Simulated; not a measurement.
## Geometry relaxation, with input and output: C2H3CuFN

System: C2H3CuFN.
Method: RKS PBE0-D4/def2-SVPD.

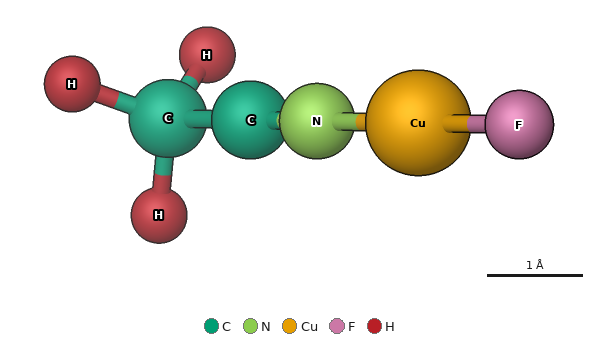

*The starting structure (ball-and-stick view, seen at a tilt). Sticks mark near contacts.*

Bond lengths as drawn: Cu–F 1.78 Å, Cu–N 1.78 Å, C–C 1.45 Å, C–H 1.11 Å and C–N 1.17 Å.

## Summary

```json
{"quantity": "outcome", "value": "converged"}
{"quantity": "total energy", "value": "−50947.6258 eV"}
{"quantity": "mean-field energy", "value": "−50947.5130 eV"}
{"quantity": "largest force (length of the vector) at the end", "value": "0.002 eV/Å"}
{"quantity": "hardware", "value": "1 thread of Arm Neoverse V1, 24 GiB of memory available, shared host"}
{"quantity": "wall time", "value": "68 s"}
{"quantity": "peak memory", "value": "0.37 GiB"}
```

## Input file
```yaml
crystal:
  periodic: [false, false, false]
  atoms:
    - { symbol: C, position_ang: [0.627583, -1.193561, 1.013746] }
    - { symbol: C, position_ang: [0.088975, -0.168278, 0.14247] }
    - { symbol: "N", position_ang: [-0.346788, 0.660452, -0.561397] }
    - { symbol: Cu, position_ang: [-1.009498, 1.920122, -1.630954] }
    - { symbol: F, position_ang: [-1.671024, 3.176939, -2.697791] }
    - { symbol: H, position_ang: [0.226816, -1.075163, 2.039402] }
    - { symbol: H, position_ang: [0.351939, -2.19895, 0.639836] }
    - { symbol: H, position_ang: [1.731997, -1.12156, 1.054688] }
basis:
  gaussian: { orbitals: def2-SVPD }
hamiltonian:
  xc: pbe0
  dispersion: d4
output:
  forces: true
relax:
  f_tol: 0.003
  max_steps: 120
```

Launch command:
```bash
dft run input.yaml --threads 1 --pin off --max-ram 2560MiB --backend cpu --events-out ev --progress --plain --runs-dir out
```

## Log
```
The last accepted step is kept in [file] (removed where the run ends without a failure and the disk answers)
Engine: dft, aarch64-unknown-linux-gnu
Functional definition: PBE0
  parameter a = 0.25
  parameter kappa = 0.804
  parameter beta = 0.06672455060314922
  exchange = (1 - a)*pbe_x(kappa = kappa, mu = beta*pi^2/3) + a*exact_x
  correlation = pbe_c(beta = beta)
1544 factors; integrals over basis functions are off by at most 2.0e-4 eV
mean field evaluation 1: about -50938.7370 eV, gradient 6.8e1 eV
mean field evaluation 2: about -50518.3886 eV, gradient 4.8e2 eV
mean field evaluation 4: about -50946.0168 eV, gradient 3.3e1 eV
mean field evaluation 8: about -50947.3938 eV, gradient 2.0e-1 eV
mean field evaluation 16: about -50947.4837 eV, gradient 7.6e-4 eV
mean field -50947.48374693 eV, -1872.2854942547 hartree, gradient 3.9e-5 eV, S^2 0.000000; 0 other end points of the search recorded, 0 dependent functions left out
the calculation of the forces begins
reference -50947.48378713 eV, -1872.2854957322 hartree; 30, 30 occupied and 111, 111 virtual orbitals, 1544 factors
relax step   1: F+E_penalty+E_count = -50947.59671300 eV  Δ(F+E_penalty+E_count) = +0.000e0 eV  max|allowed force component| = 1.747e0 eV/Å  Δτ_max = 0.0000 Å  (32 SCF iters, accepted)
these checks for a lower state are left out or cut short: starts, cluster_reference, orbital_swaps, neighbouring_geometries, increment
1544 factors; integrals over basis functions are off by at most 1.9e-4 eV
mean field -50947.50865667 eV, -1872.2864096711 hartree, gradient 1.5e-5 eV, S^2 0.000000; 0 other end points of the search recorded, 0 dependent functions left out
the calculation of the forces begins
reference -50947.50869682 eV, -1872.2864111463 hartree; 30, 30 occupied and 111, 111 virtual orbitals, 1544 factors
relax step   2: F+E_penalty+E_count = -50947.62187730 eV  Δ(F+E_penalty+E_count) = -2.516e-2 eV  max|allowed force component| = 2.438e-1 eV/Å  Δτ_max = 0.0175 Å  (37 SCF iters, accepted)
these checks for a lower state are left out or cut short: starts, cluster_reference, orbital_swaps, neighbouring_geometries, increment
1544 factors; integrals over basis functions are off by at most 1.9e-4 eV
mean field evaluation 32: about -50947.5124 eV, gradient 4.9e-4 eV
mean field -50947.51236142 eV, -1872.2865458181 hartree, gradient 1.6e-5 eV, S^2 0.000000; 0 other end points of the search recorded, 0 dependent functions left out
the calculation of the forces begins
reference -50947.51240157 eV, -1872.2865472935 hartree; 30, 30 occupied and 111, 111 virtual orbitals, 1544 factors
relax step   3: F+E_penalty+E_count = -50947.62531120 eV  Δ(F+E_penalty+E_count) = -3.434e-3 eV  max|allowed force component| = 8.165e-2 eV/Å  Δτ_max = 0.0097 Å  (37 SCF iters, accepted)
these checks for a lower state are left out or cut short: starts, cluster_reference, orbital_swaps, neighbouring_geometries, increment
1544 factors; integrals over basis functions are off by at most 1.9e-4 eV
mean field -50947.51293644 eV, -1872.2865669495 hartree, gradient 1.6e-5 eV, S^2 0.000000; 0 other end points of the search recorded, 0 dependent functions left out
the calculation of the forces begins
reference -50947.51297660 eV, -1872.2865684253 hartree; 30, 30 occupied and 111, 111 virtual orbitals, 1544 factors
relax step   4: F+E_penalty+E_count = -50947.62573317 eV  Δ(F+E_penalty+E_count) = -4.220e-4 eV  max|allowed force component| = 4.179e-3 eV/Å  Δτ_max = 0.0055 Å  (39 SCF iters, accepted)
these checks for a lower state are left out or cut short: starts, cluster_reference, orbital_swaps, neighbouring_geometries, increment
1544 factors; integrals over basis functions are off by at most 1.9e-4 eV
mean field -50947.51294566 eV, -1872.2865672882 hartree, gradient 1.9e-5 eV, S^2 0.000000; 0 other end points of the search recorded, 0 dependent functions left out
the calculation of the forces begins
reference -50947.51298582 eV, -1872.2865687641 hartree; 30, 30 occupied and 111, 111 virtual orbitals, 1544 factors
relax step   5: F+E_penalty+E_count = -50947.62573428 eV  Δ(F+E_penalty+E_count) = -1.112e-6 eV  max|allowed force component| = 1.239e-3 eV/Å  Δτ_max = 0.0003 Å  (22 SCF iters, accepted)
1544 factors; integrals over basis functions are off by at most 1.9e-4 eV
mean field evaluation 64: about -50947.5129 eV, gradient 8.1e-4 eV
```

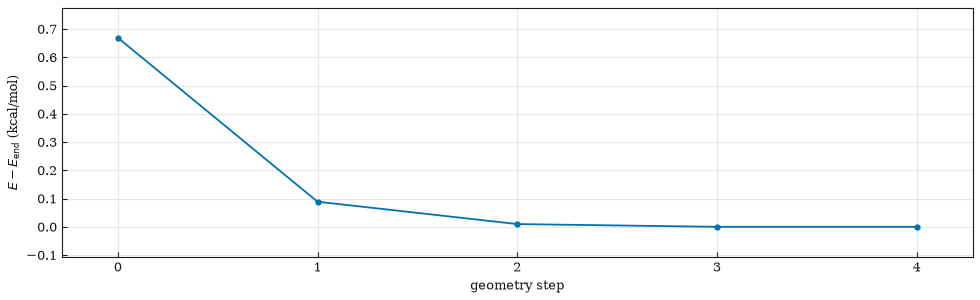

*Progress of the relaxation, step by step (the first geometry is step 0 here and step 1 in the log).*

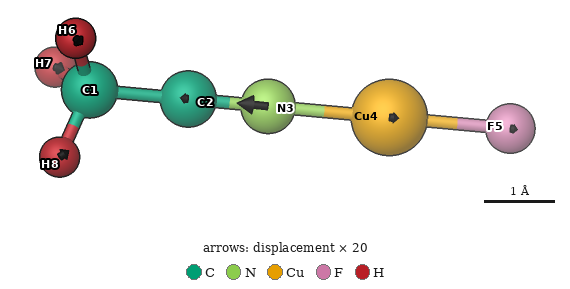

*The starting structure with the displacements as black arrows, magnified 20 times (ball-and-stick view, seen at a tilt). The two geometries are laid on each other by the best rigid fit.*

After 4 geometry steps the energy has fallen by 0.67 kcal/mol. Largest force component: 1.7 eV/Å at the start, 0.0012 eV/Å at the end. N3 moves most after the best rigid fit: 0.024 Å. By element the largest moves are N 0.024 Å, H 0.009 Å, Cu 0.007 Å, C 0.006 Å, F 0.006 Å. Among the contacts that change: N3–Cu4 1.780 → 1.811 Å, C2–N3 1.171 → 1.154 Å, C1–H6 1.108 → 1.099 Å. (Atoms are counted from 1 in the order of the input.)

```
mean field -50947.51294566 eV, -1872.2865672882 hartree, gradient 1.9e-5 eV, S^2 0.000000; 1 other end points of the search recorded, 0 dependent functions left out
the calculation of the forces begins
reference -50947.51298582 eV, -1872.2865687641 hartree; 30, 30 occupied and 111, 111 virtual orbitals, 1544 factors
Total energy: -50947.62577444 eV, -1872.2907136696 hartree
Atom 0 at     0.628804    -1.195894     1.015732 Å, force     0.000847    -0.001239     0.000873 eV/Å
Atom 1 at     0.091045    -0.172722     0.146489 Å, force    -0.001031     0.001217    -0.000671 eV/Å
Atom 2 at    -0.338281     0.643803    -0.547029 Å, force     0.000165    -0.000086    -0.000040 eV/Å
Atom 3 at    -1.012307     1.925321    -1.635299 Å, force     0.000152    -0.000236     0.000176 eV/Å
Atom 4 at    -1.672843     3.180965    -2.701486 Å, force    -0.000090     0.000228    -0.000221 eV/Å
Atom 5 at     0.227576    -1.072818     2.031039 Å, force     0.000005     0.000006    -0.000033 eV/Å
Atom 6 at     0.351884    -2.190092     0.639081 Å, force    -0.000020     0.000047    -0.000032 eV/Å
Atom 7 at     1.724122    -1.118561     1.051473 Å, force    -0.000026     0.000064    -0.000053 eV/Å
Dipole moment:     0.841035    -1.599271     1.358215 e Å
```

## Trajectory as extended XYZ (Å, eV, eV/Å), 5 frames, from step=1 to step=5
```
8
Properties=species:S:1:pos:R:3:forces:R:3 step=1 energy=-50947.59671
C     0.6276   -1.1936    1.0137    0.0902  -0.1715   0.1457
C     0.0890   -0.1683    0.1425   -0.6922   1.3149  -1.1160
N    -0.3468    0.6605   -0.5614    0.9188  -1.7466   1.4830
Cu   -1.0095    1.9201   -1.6310   -0.1775   0.3373  -0.2863
F    -1.6710    3.1769   -2.6978    0.0154  -0.0290   0.0245
H     0.2268   -1.0752    2.0394    0.0810   0.0031  -0.2773
H     0.3519   -2.1989    0.6398    0.0505   0.2772   0.0638
H     1.7320   -1.1216    1.0547   -0.2861   0.0146  -0.0374
8
Properties=species:S:1:pos:R:3:forces:R:3 step=2 energy=-50947.62188
C     0.6263   -1.1912    1.0117    0.0368  -0.0695   0.0588
C     0.0887   -0.1678    0.1422    0.0682  -0.1312   0.1121
N    -0.3403    0.6481   -0.5508    0.0606  -0.1145   0.0969
Cu   -1.0065    1.9144   -1.6260   -0.1283   0.2438  -0.2070
F    -1.6676    3.1706   -2.6925    0.0079  -0.0149   0.0126
H     0.2253   -1.0696    2.0301    0.0242   0.0005  -0.0818
H     0.3499   -2.1887    0.6361    0.0151   0.0817   0.0192
H     1.7243   -1.1157    1.0492   -0.0845   0.0040  -0.0108
8
Properties=species:S:1:pos:R:3:forces:R:3 step=3 energy=-50947.62531
C     0.6279   -1.1942    1.0143    0.0053  -0.0095   0.0078
C     0.0904   -0.1713    0.1452    0.0140  -0.0278   0.0242
N    -0.3388    0.6451   -0.5482    0.0229  -0.0431   0.0364
Cu   -1.0101    1.9212   -1.6318   -0.0429   0.0816  -0.0693
F    -1.6709    3.1770   -2.6980    0.0024  -0.0045   0.0037
H     0.2270   -1.0716    2.0297   -0.0034   0.0031   0.0033
H     0.3513   -2.1886    0.6383   -0.0028  -0.0028  -0.0041
H     1.7232   -1.1175    1.0506    0.0045   0.0029  -0.0020
8
Properties=species:S:1:pos:R:3:forces:R:3 step=4 energy=-50947.62573
C     0.6288   -1.1958    1.0157    0.0021  -0.0035   0.0027
C     0.0911   -0.1727    0.1464   -0.0027   0.0042  -0.0031
N    -0.3382    0.6438   -0.5471    0.0019  -0.0034   0.0027
Cu   -1.0122    1.9251   -1.6351   -0.0015   0.0029  -0.0025
F    -1.6728    3.1808   -2.7013   -0.0001   0.0002  -0.0002
H     0.2275   -1.0727    2.0309    0.0001  -0.0002   0.0001
H     0.3518   -2.1900    0.6390    0.0001  -0.0001   0.0001
H     1.7241   -1.1185    1.0514    0.0000  -0.0001   0.0001
8
Properties=species:S:1:pos:R:3:forces:R:3 step=5 energy=-50947.62573
C     0.6288   -1.1959    1.0157    0.0008  -0.0012   0.0009
C     0.0910   -0.1727    0.1465   -0.0010   0.0012  -0.0007
N    -0.3383    0.6438   -0.5470    0.0002  -0.0001   0.0000
Cu   -1.0123    1.9253   -1.6353    0.0002  -0.0002   0.0002
F    -1.6728    3.1810   -2.7015   -0.0001   0.0002  -0.0002
H     0.2276   -1.0728    2.0310    0.0000   0.0000   0.0000
H     0.3519   -2.1901    0.6391    0.0000   0.0000   0.0000
H     1.7241   -1.1186    1.0515    0.0000   0.0001  -0.0001
```
